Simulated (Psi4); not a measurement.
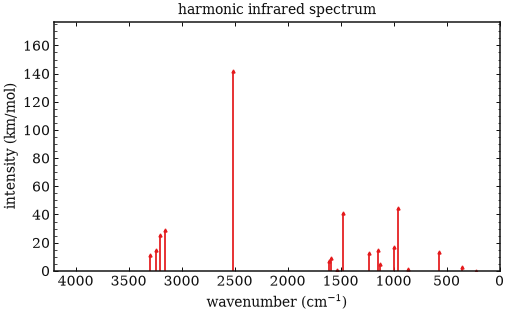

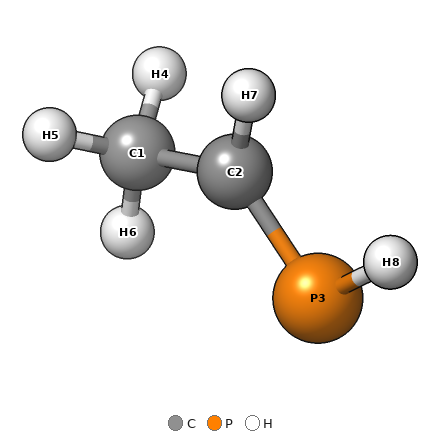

Infrared spectrum of C₂H₅P, SMILES C/C=P/[H]. Unscaled harmonic wavenumbers and double-harmonic intensities, HF/6-311G(d,p) with Psi4 1.11, at a geometry relaxed at this level, isolated molecule.

**Which lines are the most intense?**

2511.2 cm⁻¹ (141.6 km/mol), 961.4 cm⁻¹ (44.3 km/mol) and 1477.3 cm⁻¹ (41.2 km/mol).

**List the modes.**

| cm⁻¹ | km/mol |
| --- | --- |
| 222.4 | 0.1 |
| 350.0 | 3.1 |
| 574.8 | 13.6 |
| 859.4 | 1.0 |
| 961.4 | 44.3 |
| 994.8 | 16.9 |
| 1130.2 | 4.8 |
| 1144.1 | 14.4 |
| 1228.6 | 12.6 |
| 1477.3 | 41.2 |
| 1530.6 | 0.7 |
| 1594.1 | 8.9 |
| 1612.1 | 6.7 |
| 2511.2 | 141.6 |
| 3156.0 | 29.0 |
| 3205.4 | 25.6 |
| 3240.0 | 15.1 |
| 3302.6 | 10.9 |

Caveats: Hartree-Fock puts harmonic wavenumbers well above measured bands, often by about a tenth and by far more where static correlation matters.

Run time: the Psi4 run behind this (8 atoms in its input) needed 50 s of wall time on one thread of AMD EPYC 9R14 (Zen 4). The host was shared, so the time is rough.
